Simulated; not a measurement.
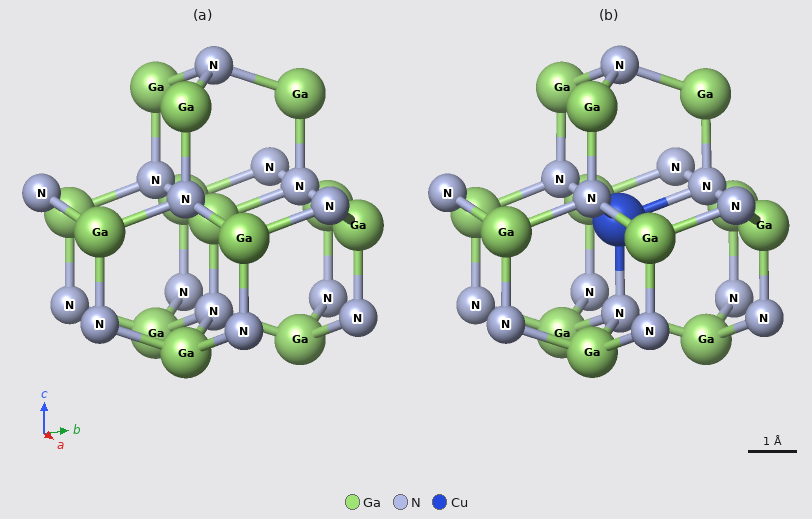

Left: perfect GaN. Right: the same region with one point defect, after relaxing the atoms in a supercell of 96 sites. Style: ball-and-stick. Shown: the atoms within 3.8 Å of one point, slightly off an axis.

All numbers below come from DFT, PBEsol, PAW, plane waves. Settings: plane-wave cutoff 420 eV; k-point mesh 1 × 1 × 1; mesh shifted by (0.25, 0.25, 0.25); no spin polarisation. Fermi-Dirac smearing of 0.01 eV. The axes drawn are those of the host's conventional cell.

Q: What kind of defect was made?

A: A gallium atom is replaced by copper.

The charge state of the cell is 0.

Q: How does the lattice respond?

A: In the host the Ga atom has 4 N at 1.95 Å; the Cu atom ends with 4 N at 1.97 to 1.99 Å. Of the host's atoms, a nitrogen atom moves furthest from its site, by 0.04 Å.

Timing: the PBEsol relaxation behind this (96 atoms in its input) needed 6.9 s of wall time on one NVIDIA GB200 GPU, with 8 threads of Arm Neoverse V2. The machine was shared with other jobs. The program was a development build.
